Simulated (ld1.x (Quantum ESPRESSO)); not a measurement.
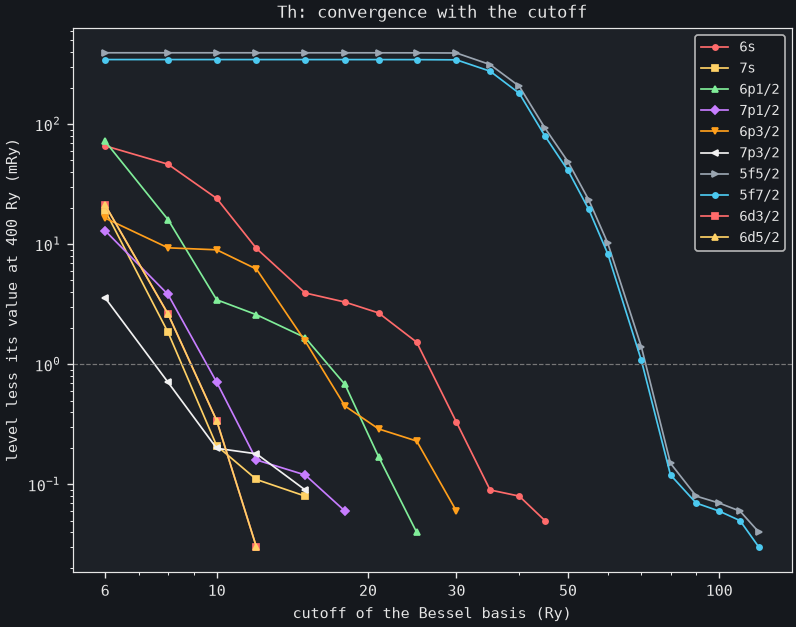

The pseudo-atom Hamiltonian at the reference potential is diagonalised in spherical Bessel functions (20 bohr box) up to the cutoff. Curves: distance of each valence level from its value at 400 Ry.

| Property | Result |
| --- | --- |
| Element | Th (Z = 90) |
| Generator | ld1.x (Quantum ESPRESSO) 7.5 |
| Type | norm-conserving Troullier–Martins (Kleinman–Bylander form) |
| Functional | PBE |
| Relativity | fully relativistic |
| Frozen core | [Xe] 4f14 5d10 |
| Valence charge | 12 |
| Reference configuration | 5f0 6s2 6p6 6d2 7s2 7p0 |
| Partial waves | 6s (bound): rc 2.50 bohr; 6p (bound): rc 2.75 bohr; 5f (bound, empty): rc 2.00 bohr; 6d (bound): rc 3.65 bohr |
| Local potential | the d channel |
| Core correction | none |

> At which cutoff does each level come within 1 mRy for good?

6s: 30 Ry; 7s: 10 Ry; 6p1/2: 18 Ry; 7p1/2: 10 Ry; 6p3/2: 18 Ry; 7p3/2: 8 Ry; 5f5/2: 80 Ry; 5f7/2: 80 Ry; 6d3/2: 10 Ry; 6d5/2: 10 Ry.

> Which occupied shell is the hardest?

6s: its level needs 30 Ry to come within 1 mRy, against 18 Ry for 6p.

> From which cutoff is the occupation-weighted sum of levels good to 10 mRy, and to 1 mRy?

18 Ry and 30 Ry, on the ladder of cutoffs that was run.

The potential isn't sound: the pseudo-atom misses its own reference levels by up to 1.45 eV.

The calculation behind this took 2.9 s (wall time) on one thread (processor not recorded).
